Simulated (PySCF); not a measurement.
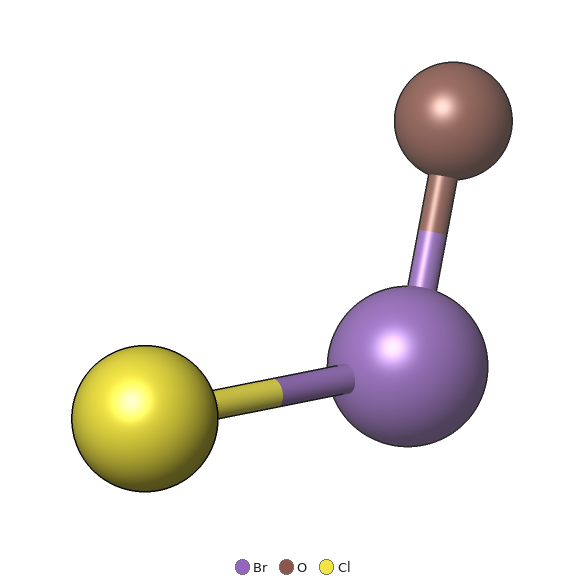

The geometry was computed by an optimisation with PBE0/def2-TZVP. Properties computed with RKS-based PBE0, Br def2-TZVP, O def2-TZVP, Cl def2-TZVP; non-relativistic; density fitting (PySCF 2.14.0).

Computed properties:

The species is BrClO.
- dipole moment: 2.43 D
- HOMO energy (Kohn–Sham orbital): −7.57 eV
- LUMO energy (Kohn–Sham orbital): −3.88 eV
- HOMO–LUMO gap: 3.69 eV
- mean static polarisability: 38.4 bohr³

Time and hardware: the PySCF run behind this (3 atoms in its input) took 31 s on 4 threads (processor not recorded).
